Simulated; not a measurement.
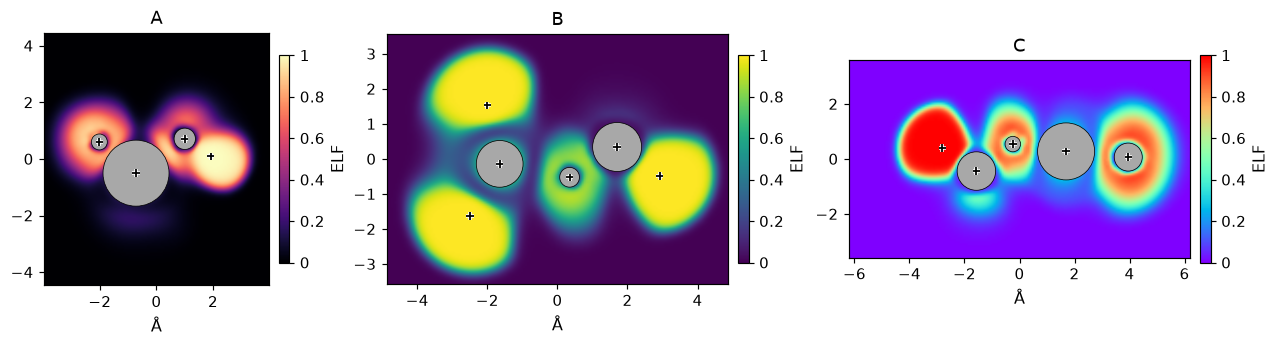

The ELF of 3 systems, each on a plane through atoms (crosses mark nuclei in the plane; grey discs cover the cores).

All numbers below come from isolated molecule in a Gaussian basis; Kohn-Sham density functional theory, functional PBE0.

System 1: CdClH$_{3}$OSi, the plane of atoms O3, Si4 and H6. Geometry: PBE0-D4/def2-SVP; core potentials replace the inner electrons of Cd.

```xyz
7

Cd   -0.5086   -1.8667    0.2333
Cl   -0.7848   -4.0203   -0.4247
O    -0.3043   -0.0324    0.8805
Si    0.2591    1.3823    0.2514
H    -0.5173    1.8059   -0.9618
H     0.1479    2.4598    1.2806
H     1.6968    1.2772   -0.1680
```

System 2: CH$_{5}$NOSW, the plane of atoms W5, C1 and H8. Geometry: PBE0-D4/def2-SVP; core potentials replace the inner electrons of W.

```xyz
10

C    -1.5187   -0.2296    0.2360
N     1.7250   -0.3176    0.5169
O     0.3258   -0.3644   -2.1512
S     0.2565    2.5062   -0.6875
W     0.3161    0.3626   -0.6134
H    -2.3548    0.1153   -0.3928
H    -1.5571   -1.3301    0.2989
H    -1.6367    0.1976    1.2446
H     2.1923    0.2230    1.2420
H     2.2516   -1.1631    0.3065
```

System 3: F$_{2}$H$_{3}$InOSi (SMILES F[SiH](F)[O][InH2]), the plane of atoms O4, Si5 and H6. Geometry: PBE0-D4/def2-SVP; core potentials replace the inner electrons of In.

```csv
atom,x (Å),y (Å),z (Å)
F,-2.6275,0.6413,2.3079
F,-0.9883,-1.1859,1.5716
In,-0.5223,1.9901,-0.7029
O,-0.3142,1.3600,1.2171
Si,-1.0484,0.3082,2.1894
H,-0.4737,0.2766,3.5465
H,0.6646,3.1755,-1.0251
H,-1.8019,1.2062,-1.5235
```

Question: Match each panel to its system.

Answer: Panel A is system 2, CH$_{5}$NOSW: the plane holds C, O, W and H. W–O (1.70 Å): the ELF peaks at about 0.80 in the valence shell of O, 0.5 Å from its nucleus, and drops to about 0.40 between the two atoms. Panel B is system 3, F$_{2}$H$_{3}$InOSi: the plane holds In, O, Si and H. Si–O (1.61 Å): the ELF peaks at about 0.85 between the atoms (a polar covalent bond). Panel C is system 1, CdClH$_{3}$OSi: the plane holds Cd, Cl, O, Si and H. Si–O (1.65 Å): the ELF peaks at about 0.85 between the atoms: a polar covalent bond.

Time and hardware: 3 timed runs behind this (inputs of 7 to 10 atoms) took 6.6 to 13 s of wall time each, on 2 threads of Arm Neoverse V2. Launch command: `dft run input.yaml --threads 2 --pin off --max-ram 5220MiB --events-out events.jsonl --progress --plain --runs-dir runs`. The hosts were shared, so the times are rough. The program was a development build.
